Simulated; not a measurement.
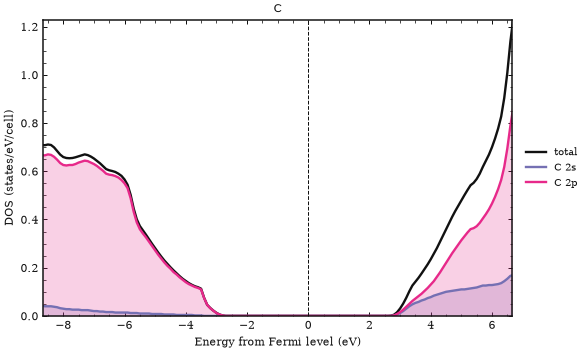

Density of states. Energies are counted from the Fermi level. The partial curves are projected on Löwdin-orthogonalised atomic shells.

Structure: C, space group Fd-3m (No. 227), 2 atoms in the cell, diamond type.

Method: DFT HSE06, scalar-relativistic, plane waves, PAW, no spin polarisation, 8×8×8 k mesh, 600 eV cutoff.

> Metal or insulator, going by the density of states?

There is a gap; over the k points computed it is 5.33 eV.

> Which states form the band edges?

By projected weight, the top eV of the valence band is C 2p almost alone; the bottom eV of the conduction band is C 2p (55 %) and C 2s (45 %).

The HSE06 single point behind this (2 atoms in its input) took 30 s (wall time) on 4 threads (processor not recorded). The program was a development build.
